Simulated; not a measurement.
## Run report: CH₃MgO, molecular dynamics (part 1 of 4)

The run: molecular dynamics of CH₃MgO, multiplicity 2. Method and program: UKS r2SCANh/def2-SVP.

It belongs to a series of runs on one base structure; here: dynamics from the highest image of the converged band. Figures and captions count atoms from 1; the log counts them from 0 in places.

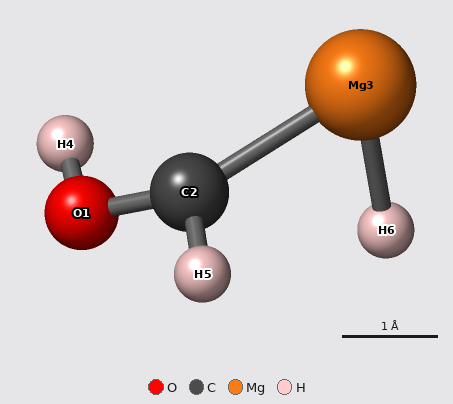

*The starting structure (ball-and-stick view, seen at a tilt; atoms are numbered from 1 in the order of the input). Sticks mark near contacts.*

Bond lengths as drawn: C–H 1.11 Å, C–Mg 2.14 Å, C–O 1.32 Å, H–Mg 1.78 Å and H–O 0.97 Å.

## Key numbers

| quantity | value |
| --- | --- |
| outcome | finished |
| mean temperature over the second half | 810 K |
| trajectory | 200 steps, 100 fs |
| ensemble | nve |
| temperature in the input | 300.0 K |
| time step | 0.5 fs |
| potential energy (last step) | −8566.9930 eV |
| mean-field energy (last step) | −8566.9930 eV |
| ⟨S²⟩ (last step) | 0.765 |
| largest force (length of the vector) (last step) | 1.379 eV/Å |
| hardware | 2 threads of Intel Xeon @ 2.50GHz (Skylake/Cascade Lake), 16 GiB of memory available, shared host |
| wall time | 9.1 min (CPU time 17 min) |
| peak memory | 0.22 GiB |

## Remarks

So short a trajectory is not equilibrated.

## Input file
```yaml
crystal:
  periodic: [false, false, false]
  atoms:
    - { symbol: O, position_ang: [-0.554828, -1.044067, -0.811761] }
    - { symbol: C, position_ang: [0.330303, -0.314676, -0.162625] }
    - { symbol: Mg, position_ang: [0.531135, 0.802074, 1.646238] }
    - { symbol: H, position_ang: [-1.229088, -1.359353, -0.194657] }
    - { symbol: H, position_ang: [1.081394, 0.00453, -0.917974] }
    - { symbol: H, position_ang: [-0.158917, 1.911503, 0.440779] }
magnetization:
  spin_polarized: true
  initial_magnetization: 1
basis:
  gaussian: { orbitals: def2-SVP }
hamiltonian:
  xc: r2scanh
md:
  timestep: 0.5
  n_steps: 200
  ensemble: nve
  temperature: 300.0
  initial_velocities: maxwell_boltzmann
  seed: 10141
```

Launched with:
```bash
dft run input.yaml --threads 2 --pin off --max-ram 3072MiB --backend cpu --events-out ev --progress --plain --runs-dir out
```

## What the program printed
```
Engine: dft, x86_64-unknown-linux-gnu
Functional definition: r2SCANh
  parameter a = 0.1
  parameter k0 = 0.174
  parameter k1 = 0.065
  parameter a1 = 4.9479
  exchange = (1 - a)*r2scan_x(k0 = k0, k1 = k1, a1 = a1) + a*exact_x
  correlation = r2scan_c
621 factors; integrals over basis functions are off by at most 4.0e-4 eV
mean field evaluation 1: about -8558.6800 eV, gradient 3.4e1 eV
mean field evaluation 2: about -8524.5945 eV, gradient 7.4e1 eV
mean field evaluation 4: about -8566.0168 eV, gradient 1.0e1 eV
mean field evaluation 8: about -8566.6425 eV, gradient 2.0e-1 eV
mean field evaluation 16: about -8566.6622 eV, gradient 3.2e-3 eV
mean field -8566.66218915 eV, -314.8190287590 hartree, gradient 1.9e-5 eV, S^2 0.765984; 2 other end points of the search recorded, 0 dependent functions left out
the calculation of the forces begins
reference -8566.66220959 eV, -314.8190295103 hartree; 15, 14 occupied and 46, 47 virtual orbitals, 621 factors
md step     0: t =     0.00 fs  T =   300.0 K  F+E_penalty+E_count = -8566.66218915 eV  E_kin = 0.155112 eV  conserved = -8566.50707715 eV  (53 SCF iters)
these checks for a lower state are left out or cut short: starts, cluster_reference, orbital_swaps, neighbouring_geometries, increment
621 factors; integrals over basis functions are off by at most 4.0e-4 eV
mean field evaluation 32: about -8566.6570 eV, gradient 7.5e-2 eV
mean field -8566.65704397 eV, -314.8188396772 hartree, gradient 2.2e-5 eV, S^2 0.765805; 0 other end points of the search recorded, 0 dependent functions left out
the calculation of the forces begins
reference -8566.65706442 eV, -314.8188404288 hartree; 15, 14 occupied and 46, 47 virtual orbitals, 621 factors
md step     1: t =     0.50 fs  T =   290.4 K  F+E_penalty+E_count = -8566.65704397 eV  E_kin = 0.150138 eV  conserved = -8566.50690562 eV  (40 SCF iters)
[... from here on the SCF iterations and repeated set-up lines of each step are left out, up to the last step ...]
md step     2: t =     1.00 fs  T =   265.7 K  F+E_penalty+E_count = -8566.64396526 eV  E_kin = 0.137382 eV  conserved = -8566.50658280 eV  (42 SCF iters)
md step     3: t =     1.50 fs  T =   235.2 K  F+E_penalty+E_count = -8566.62786172 eV  E_kin = 0.121616 eV  conserved = -8566.50624579 eV  (42 SCF iters)
md step     4: t =     2.00 fs  T =   208.8 K  F+E_penalty+E_count = -8566.61397504 eV  E_kin = 0.107973 eV  conserved = -8566.50600213 eV  (36 SCF iters)
md step     5: t =     2.50 fs  T =   193.8 K  F+E_penalty+E_count = -8566.60614026 eV  E_kin = 0.100227 eV  conserved = -8566.50591343 eV  (35 SCF iters)
md step     6: t =     3.00 fs  T =   193.0 K  F+E_penalty+E_count = -8566.60576327 eV  E_kin = 0.099768 eV  conserved = -8566.50599572 eV  (35 SCF iters)
md step     7: t =     3.50 fs  T =   203.7 K  F+E_penalty+E_count = -8566.61155093 eV  E_kin = 0.105330 eV  conserved = -8566.50622095 eV  (42 SCF iters)
md step     8: t =     4.00 fs  T =   219.5 K  F+E_penalty+E_count = -8566.61998166 eV  E_kin = 0.113466 eV  conserved = -8566.50651577 eV  (41 SCF iters)
md step     9: t =     4.50 fs  T =   231.6 K  F+E_penalty+E_count = -8566.62651324 eV  E_kin = 0.119746 eV  conserved = -8566.50676701 eV  (40 SCF iters)
md step    10: t =     5.00 fs  T =   233.1 K  F+E_penalty+E_count = -8566.62738086 eV  E_kin = 0.120526 eV  conserved = -8566.50685453 eV  (41 SCF iters)
md step    11: t =     5.50 fs  T =   221.9 K  F+E_penalty+E_count = -8566.62142465 eV  E_kin = 0.114706 eV  conserved = -8566.50671845 eV  (41 SCF iters)
md step    12: t =     6.00 fs  T =   202.1 K  F+E_penalty+E_count = -8566.61091696 eV  E_kin = 0.104492 eV  conserved = -8566.50642479 eV  (41 SCF iters)
md step    13: t =     6.50 fs  T =   182.4 K  F+E_penalty+E_count = -8566.60047609 eV  E_kin = 0.094325 eV  conserved = -8566.50615115 eV  (41 SCF iters)
md step    14: t =     7.00 fs  T =   170.8 K  F+E_penalty+E_count = -8566.59437080 eV  E_kin = 0.088310 eV  conserved = -8566.50606129 eV  (33 SCF iters)
md step    15: t =     7.50 fs  T =   170.0 K  F+E_penalty+E_count = -8566.59407224 eV  E_kin = 0.087898 eV  conserved = -8566.50617447 eV  (41 SCF iters)
md step    16: t =     8.00 fs  T =   177.1 K  F+E_penalty+E_count = -8566.59792422 eV  E_kin = 0.091553 eV  conserved = -8566.50637156 eV  (40 SCF iters)
md step    17: t =     8.50 fs  T =   186.3 K  F+E_penalty+E_count = -8566.60286923 eV  E_kin = 0.096350 eV  conserved = -8566.50651915 eV  (40 SCF iters)
md step    18: t =     9.00 fs  T =   193.2 K  F+E_penalty+E_count = -8566.60647826 eV  E_kin = 0.099914 eV  conserved = -8566.50656382 eV  (40 SCF iters)
md step    19: t =     9.50 fs  T =   196.0 K  F+E_penalty+E_count = -8566.60786614 eV  E_kin = 0.101340 eV  conserved = -8566.50652616 eV  (42 SCF iters)
md step    20: t =    10.00 fs  T =   195.4 K  F+E_penalty+E_count = -8566.60746985 eV  E_kin = 0.101019 eV  conserved = -8566.50645041 eV  (41 SCF iters)
md step    21: t =    10.50 fs  T =   193.4 K  F+E_penalty+E_count = -8566.60638357 eV  E_kin = 0.100009 eV  conserved = -8566.50637437 eV  (40 SCF iters)
md step    22: t =    11.00 fs  T =   192.3 K  F+E_penalty+E_count = -8566.60573280 eV  E_kin = 0.099406 eV  conserved = -8566.50632712 eV  (41 SCF iters)
md step    23: t =    11.50 fs  T =   193.1 K  F+E_penalty+E_count = -8566.60618162 eV  E_kin = 0.099849 eV  conserved = -8566.50633227 eV  (36 SCF iters)
md step    24: t =    12.00 fs  T =   195.7 K  F+E_penalty+E_count = -8566.60756682 eV  E_kin = 0.101167 eV  conserved = -8566.50639975 eV  (42 SCF iters)
md step    25: t =    12.50 fs  T =   197.8 K  F+E_penalty+E_count = -8566.60877975 eV  E_kin = 0.102269 eV  conserved = -8566.50651103 eV  (42 SCF iters)
md step    26: t =    13.00 fs  T =   196.3 K  F+E_penalty+E_count = -8566.60811258 eV  E_kin = 0.101504 eV  conserved = -8566.50660858 eV  (64 SCF iters)
md step    27: t =    13.50 fs  T =   188.7 K  F+E_penalty+E_count = -8566.60418846 eV  E_kin = 0.097579 eV  conserved = -8566.50660914 eV  (42 SCF iters)
md step    28: t =    14.00 fs  T =   175.5 K  F+E_penalty+E_count = -8566.59721809 eV  E_kin = 0.090763 eV  conserved = -8566.50645502 eV  (42 SCF iters)
md step    29: t =    14.50 fs  T =   161.7 K  F+E_penalty+E_count = -8566.58978189 eV  E_kin = 0.083597 eV  conserved = -8566.50618506 eV  (41 SCF iters)
md step    30: t =    15.00 fs  T =   155.0 K  F+E_penalty+E_count = -8566.58612000 eV  E_kin = 0.080163 eV  conserved = -8566.50595748 eV  (36 SCF iters)
md step    31: t =    15.50 fs  T =   162.0 K  F+E_penalty+E_count = -8566.58969790 eV  E_kin = 0.083741 eV  conserved = -8566.50595695 eV  (35 SCF iters)
md step    32: t =    16.00 fs  T =   182.3 K  F+E_penalty+E_count = -8566.60048170 eV  E_kin = 0.094248 eV  conserved = -8566.50623350 eV  (35 SCF iters)
md step    33: t =    16.50 fs  T =   208.1 K  F+E_penalty+E_count = -8566.61424518 eV  E_kin = 0.107609 eV  conserved = -8566.50663650 eV  (41 SCF iters)
md step    34: t =    17.00 fs  T =   228.0 K  F+E_penalty+E_count = -8566.62482942 eV  E_kin = 0.117904 eV  conserved = -8566.50692496 eV  (40 SCF iters)
md step    35: t =    17.50 fs  T =   233.7 K  F+E_penalty+E_count = -8566.62776792 eV  E_kin = 0.120829 eV  conserved = -8566.50693889 eV  (41 SCF iters)
md step    36: t =    18.00 fs  T =   224.5 K  F+E_penalty+E_count = -8566.62276261 eV  E_kin = 0.116082 eV  conserved = -8566.50668035 eV  (40 SCF iters)
md step    37: t =    18.50 fs  T =   207.8 K  F+E_penalty+E_count = -8566.61372813 eV  E_kin = 0.107447 eV  conserved = -8566.50628083 eV  (40 SCF iters)
md step    38: t =    19.00 fs  T =   195.1 K  F+E_penalty+E_count = -8566.60681200 eV  E_kin = 0.100893 eV  conserved = -8566.50591865 eV  (41 SCF iters)
md step    39: t =    19.50 fs  T =   197.1 K  F+E_penalty+E_count = -8566.60763303 eV  E_kin = 0.101893 eV  conserved = -8566.50574026 eV  (33 SCF iters)
md step    40: t =    20.00 fs  T =   218.9 K  F+E_penalty+E_count = -8566.61898018 eV  E_kin = 0.113171 eV  conserved = -8566.50580880 eV  (34 SCF iters)
md step    41: t =    20.50 fs  T =   258.6 K  F+E_penalty+E_count = -8566.63979591 eV  E_kin = 0.133705 eV  conserved = -8566.50609090 eV  (34 SCF iters)
md step    42: t =    21.00 fs  T =   307.9 K  F+E_penalty+E_count = -8566.66567383 eV  E_kin = 0.159195 eV  conserved = -8566.50647857 eV  (39 SCF iters)
md step    43: t =    21.50 fs  T =   355.3 K  F+E_penalty+E_count = -8566.69055302 eV  E_kin = 0.183725 eV  conserved = -8566.50682781 eV  (39 SCF iters)
md step    44: t =    22.00 fs  T =   390.7 K  F+E_penalty+E_count = -8566.70900656 eV  E_kin = 0.202008 eV  conserved = -8566.50699849 eV  (39 SCF iters)
md step    45: t =    22.50 fs  T =   409.2 K  F+E_penalty+E_count = -8566.71845286 eV  E_kin = 0.211552 eV  conserved = -8566.50690077 eV  (39 SCF iters)
md step    46: t =    23.00 fs  T =   413.8 K  F+E_penalty+E_count = -8566.72051167 eV  E_kin = 0.213958 eV  conserved = -8566.50655344 eV  (39 SCF iters)
md step    47: t =    23.50 fs  T =   414.9 K  F+E_penalty+E_count = -8566.72062084 eV  E_kin = 0.214504 eV  conserved = -8566.50611703 eV  (39 SCF iters)
md step    48: t =    24.00 fs  T =   424.9 K  F+E_penalty+E_count = -8566.72551526 eV  E_kin = 0.219685 eV  conserved = -8566.50583018 eV  (40 SCF iters)
md step    49: t =    24.50 fs  T =   452.1 K  F+E_penalty+E_count = -8566.73961547 eV  E_kin = 0.233766 eV  conserved = -8566.50584898 eV  (39 SCF iters)
md step    50: t =    25.00 fs  T =   496.2 K  F+E_penalty+E_count = -8566.76269527 eV  E_kin = 0.256568 eV  conserved = -8566.50612734 eV  (38 SCF iters)
md step    51: t =    25.50 fs  T =   549.4 K  F+E_penalty+E_count = -8566.79053524 eV  E_kin = 0.284065 eV  conserved = -8566.50646998 eV  (38 SCF iters)
md step    52: t =    26.00 fs  T =   601.7 K  F+E_penalty+E_count = -8566.81781783 eV  E_kin = 0.311123 eV  conserved = -8566.50669519 eV  (38 SCF iters)
md step    53: t =    26.50 fs  T =   646.3 K  F+E_penalty+E_count = -8566.84091951 eV  E_kin = 0.334179 eV  conserved = -8566.50674039 eV  (38 SCF iters)
md step    54: t =    27.00 fs  T =   681.5 K  F+E_penalty+E_count = -8566.85898852 eV  E_kin = 0.352341 eV  conserved = -8566.50664770 eV  (38 SCF iters)
md step    55: t =    27.50 fs  T =   709.6 K  F+E_penalty+E_count = -8566.87340791 eV  E_kin = 0.366914 eV  conserved = -8566.50649431 eV  (39 SCF iters)
md step    56: t =    28.00 fs  T =   735.5 K  F+E_penalty+E_count = -8566.88662749 eV  E_kin = 0.380285 eV  conserved = -8566.50634228 eV  (39 SCF iters)
md step    57: t =    28.50 fs  T =   763.8 K  F+E_penalty+E_count = -8566.90114105 eV  E_kin = 0.394911 eV  conserved = -8566.50622985 eV  (39 SCF iters)
md step    58: t =    29.00 fs  T =   798.1 K  F+E_penalty+E_count = -8566.91881255 eV  E_kin = 0.412630 eV  conserved = -8566.50618291 eV  (38 SCF iters)
md step    59: t =    29.50 fs  T =   839.8 K  F+E_penalty+E_count = -8566.94042708 eV  E_kin = 0.434205 eV  conserved = -8566.50622172 eV  (39 SCF iters)
md step    60: t =    30.00 fs  T =   887.8 K  F+E_penalty+E_count = -8566.96539802 eV  E_kin = 0.459052 eV  conserved = -8566.50634597 eV  (49 SCF iters)
md step    61: t =    30.50 fs  T =   938.7 K  F+E_penalty+E_count = -8566.99184918 eV  E_kin = 0.485342 eV  conserved = -8566.50650766 eV  (39 SCF iters)
md step    62: t =    31.00 fs  T =   988.0 K  F+E_penalty+E_count = -8567.01742077 eV  E_kin = 0.510810 eV  conserved = -8566.50661031 eV  (39 SCF iters)
md step    63: t =    31.50 fs  T =  1033.1 K  F+E_penalty+E_count = -8567.04072891 eV  E_kin = 0.534160 eV  conserved = -8566.50656932 eV  (38 SCF iters)
md step    64: t =    32.00 fs  T =  1075.6 K  F+E_penalty+E_count = -8567.06254759 eV  E_kin = 0.556142 eV  conserved = -8566.50640519 eV  (39 SCF iters)
md step    65: t =    32.50 fs  T =  1120.1 K  F+E_penalty+E_count = -8567.08540492 eV  E_kin = 0.579140 eV  conserved = -8566.50626494 eV  (39 SCF iters)
md step    66: t =    33.00 fs  T =  1170.3 K  F+E_penalty+E_count = -8567.11139061 eV  E_kin = 0.605087 eV  conserved = -8566.50630345 eV  (38 SCF iters)
md step    67: t =    33.50 fs  T =  1225.0 K  F+E_penalty+E_count = -8567.13992395 eV  E_kin = 0.633397 eV  conserved = -8566.50652667 eV  (38 SCF iters)
md step    68: t =    34.00 fs  T =  1278.3 K  F+E_penalty+E_count = -8567.16769401 eV  E_kin = 0.660916 eV  conserved = -8566.50677780 eV  (38 SCF iters)
md step    69: t =    34.50 fs  T =  1323.1 K  F+E_penalty+E_count = -8567.19095882 eV  E_kin = 0.684077 eV  conserved = -8566.50688201 eV  (38 SCF iters)
md step    70: t =    35.00 fs  T =  1356.5 K  F+E_penalty+E_count = -8567.20816303 eV  E_kin = 0.701384 eV  conserved = -8566.50677940 eV  (38 SCF iters)
md step    71: t =    35.50 fs  T =  1381.7 K  F+E_penalty+E_count = -8567.22090545 eV  E_kin = 0.714369 eV  conserved = -8566.50653662 eV  (38 SCF iters)
md step    72: t =    36.00 fs  T =  1405.5 K  F+E_penalty+E_count = -8567.23299031 eV  E_kin = 0.726714 eV  conserved = -8566.50627652 eV  (38 SCF iters)
md step    73: t =    36.50 fs  T =  1435.9 K  F+E_penalty+E_count = -8567.24854917 eV  E_kin = 0.742440 eV  conserved = -8566.50610920 eV  (38 SCF iters)
md step    74: t =    37.00 fs  T =  1478.0 K  F+E_penalty+E_count = -8567.27029133 eV  E_kin = 0.764192 eV  conserved = -8566.50609923 eV  (38 SCF iters)
md step    75: t =    37.50 fs  T =  1532.1 K  F+E_penalty+E_count = -8567.29844160 eV  E_kin = 0.792181 eV  conserved = -8566.50626025 eV  (37 SCF iters)
md step    76: t =    38.00 fs  T =  1593.6 K  F+E_penalty+E_count = -8567.33051199 eV  E_kin = 0.823957 eV  conserved = -8566.50655498 eV  (36 SCF iters)
md step    77: t =    38.50 fs  T =  1653.7 K  F+E_penalty+E_count = -8567.36191812 eV  E_kin = 0.855023 eV  conserved = -8566.50689501 eV  (37 SCF iters)
md step    78: t =    39.00 fs  T =  1702.5 K  F+E_penalty+E_count = -8567.38741971 eV  E_kin = 0.880271 eV  conserved = -8566.50714900 eV  (35 SCF iters)
md step    79: t =    39.50 fs  T =  1733.0 K  F+E_penalty+E_count = -8567.40320169 eV  E_kin = 0.896023 eV  conserved = -8566.50717872 eV  (35 SCF iters)
md step    80: t =    40.00 fs  T =  1744.7 K  F+E_penalty+E_count = -8567.40898457 eV  E_kin = 0.902071 eV  conserved = -8566.50691358 eV  (35 SCF iters)
md step    81: t =    40.50 fs  T =  1745.6 K  F+E_penalty+E_count = -8567.40899343 eV  E_kin = 0.902554 eV  conserved = -8566.50643901 eV  (35 SCF iters)
md step    82: t =    41.00 fs  T =  1749.5 K  F+E_penalty+E_count = -8567.41054206 eV  E_kin = 0.904538 eV  conserved = -8566.50600408 eV  (35 SCF iters)
md step    83: t =    41.50 fs  T =  1768.5 K  F+E_penalty+E_count = -8567.42024563 eV  E_kin = 0.914367 eV  conserved = -8566.50587839 eV  (34 SCF iters)
md step    84: t =    42.00 fs  T =  1806.2 K  F+E_penalty+E_count = -8567.44003356 eV  E_kin = 0.933892 eV  conserved = -8566.50614162 eV  (34 SCF iters)
md step    85: t =    42.50 fs  T =  1855.5 K  F+E_penalty+E_count = -8567.46598128 eV  E_kin = 0.959364 eV  conserved = -8566.50661679 eV  (35 SCF iters)
md step    86: t =    43.00 fs  T =  1902.9 K  F+E_penalty+E_count = -8567.49090026 eV  E_kin = 0.983878 eV  conserved = -8566.50702195 eV  (35 SCF iters)
md step    87: t =    43.50 fs  T =  1936.7 K  F+E_penalty+E_count = -8567.50854596 eV  E_kin = 1.001374 eV  conserved = -8566.50717149 eV  (30 SCF iters)
md step    88: t =    44.00 fs  T =  1952.4 K  F+E_penalty+E_count = -8567.51650455 eV  E_kin = 1.009453 eV  conserved = -8566.50705126 eV  (34 SCF iters)
md step    89: t =    44.50 fs  T =  1953.0 K  F+E_penalty+E_count = -8567.51653295 eV  E_kin = 1.009767 eV  conserved = -8566.50676628 eV  (34 SCF iters)
md step    90: t =    45.00 fs  T =  1946.8 K  F+E_penalty+E_count = -8567.51302197 eV  E_kin = 1.006568 eV  conserved = -8566.50645387 eV  (34 SCF iters)
md step    91: t =    45.50 fs  T =  1943.1 K  F+E_penalty+E_count = -8567.51086370 eV  E_kin = 1.004637 eV  conserved = -8566.50622684 eV  (34 SCF iters)
md step    92: t =    46.00 fs  T =  1948.6 K  F+E_penalty+E_count = -8567.51364062 eV  E_kin = 1.007488 eV  conserved = -8566.50615232 eV  (34 SCF iters)
md step    93: t =    46.50 fs  T =  1965.6 K  F+E_penalty+E_count = -8567.52253071 eV  E_kin = 1.016284 eV  conserved = -8566.50624692 eV  (34 SCF iters)
md step    94: t =    47.00 fs  T =  1991.3 K  F+E_penalty+E_count = -8567.53603617 eV  E_kin = 1.029560 eV  conserved = -8566.50647651 eV  (34 SCF iters)
md step    95: t =    47.50 fs  T =  2018.8 K  F+E_penalty+E_count = -8567.55055512 eV  E_kin = 1.043800 eV  conserved = -8566.50675559 eV  (34 SCF iters)
md step    96: t =    48.00 fs  T =  2040.1 K  F+E_penalty+E_count = -8567.56176743 eV  E_kin = 1.054805 eV  conserved = -8566.50696217 eV  (34 SCF iters)
md step    97: t =    48.50 fs  T =  2049.3 K  F+E_penalty+E_count = -8567.56654057 eV  E_kin = 1.059552 eV  conserved = -8566.50698846 eV  (34 SCF iters)
md step    98: t =    49.00 fs  T =  2045.7 K  F+E_penalty+E_count = -8567.56453729 eV  E_kin = 1.057718 eV  conserved = -8566.50681966 eV  (34 SCF iters)
md step    99: t =    49.50 fs  T =  2034.2 K  F+E_penalty+E_count = -8567.55835500 eV  E_kin = 1.051775 eV  conserved = -8566.50658048 eV  (34 SCF iters)
md step   100: t =    50.00 fs  T =  2021.4 K  F+E_penalty+E_count = -8567.55161022 eV  E_kin = 1.045147 eV  conserved = -8566.50646313 eV  (33 SCF iters)
md step   101: t =    50.50 fs  T =  2010.6 K  F+E_penalty+E_count = -8567.54609821 eV  E_kin = 1.039538 eV  conserved = -8566.50656052 eV  (34 SCF iters)
md step   102: t =    51.00 fs  T =  1999.2 K  F+E_penalty+E_count = -8567.54043392 eV  E_kin = 1.033660 eV  conserved = -8566.50677416 eV  (34 SCF iters)
```
